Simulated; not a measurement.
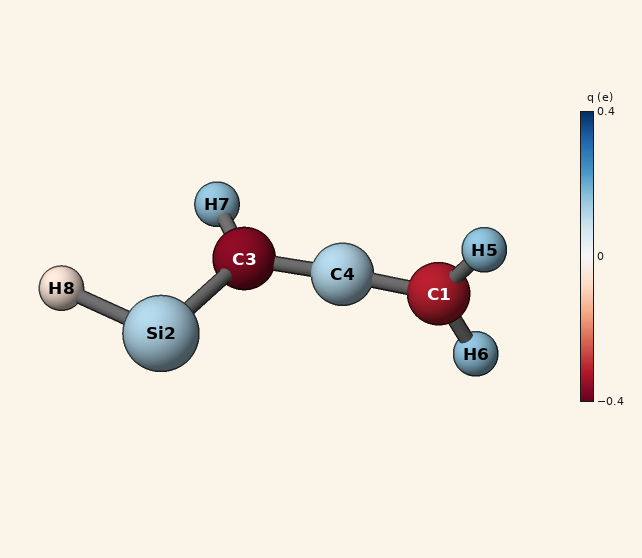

Atoms are coloured by their Mulliken charges. Computed geometry: PBE0-D4/def2-TZVP optimisation. No frequency run is at hand to confirm it as a minimum. Level of theory: RKS PBE0-D4/def2-TZVP.

Q: Which atom carries the highest charge (most positive or least negative)?

A: H5, H6 (0.16 e).

Q: And the lowest?

A: C3 (−0.36 e).

List the Mulliken charges.

```json
{"atom": "C1", "value (e)": "−0.31"}
{"atom": "Si2", "value (e)": "0.12"}
{"atom": "C3", "value (e)": "−0.36"}
{"atom": "C4", "value (e)": "0.12"}
{"atom": "H5", "value (e)": "0.16"}
{"atom": "H6", "value (e)": "0.16"}
{"atom": "H7", "value (e)": "0.15"}
{"atom": "H8", "value (e)": "−0.05"}
```

Mulliken values depend strongly on the basis set and can even reverse the polarity of a bond.

The PBE0-D4/def2-TZVP run behind this (8 atoms in its input) needed 24 s of wall time on 2 threads of Arm Neoverse V2. The host was shared, so the time is rough. The program was a development build.
